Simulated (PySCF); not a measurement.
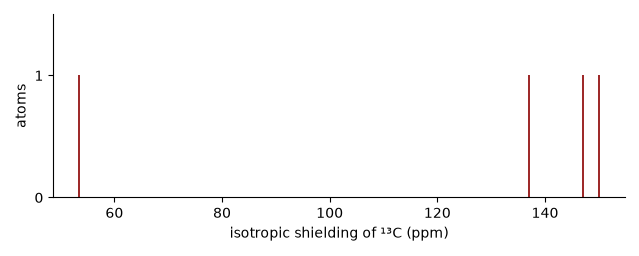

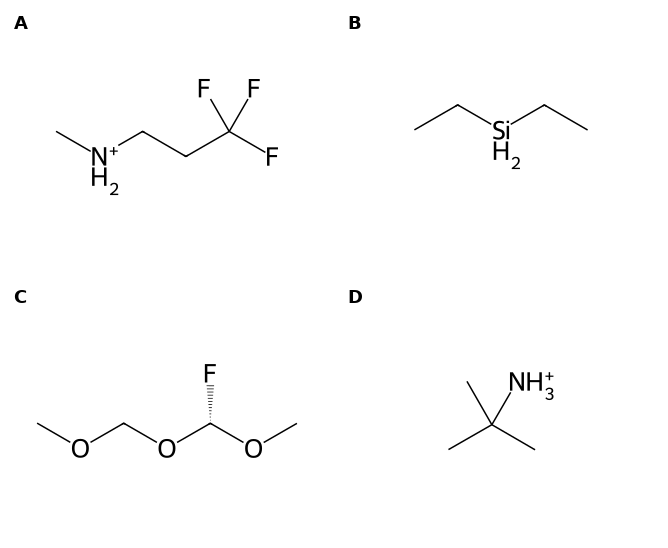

The sticks are computed shieldings of one of the molecules, for one fixed geometry (GFN2-xTB) with near-equal lines merged to their mean. Low shielding means a high chemical shift. Method: GIAO PBE0/pcSseg-1 NMR shielding, non-relativistic, gas phase (PySCF 2.14.0).

**Match the spectrum to a structure.**

A, `C[NH2+]CCC(F)(F)F`. Its 4 C atoms give lines at 53.5, 137.0, 147.0, 150.0 ppm.

Time and hardware: 4 timed runs behind this (PBE0/pcSseg-1 NMR shielding; inputs of 17 atoms) took 13 to 34 s of wall time each, on one thread of various Arm Neoverse and Intel Xeon processors. The hosts were shared with other jobs.
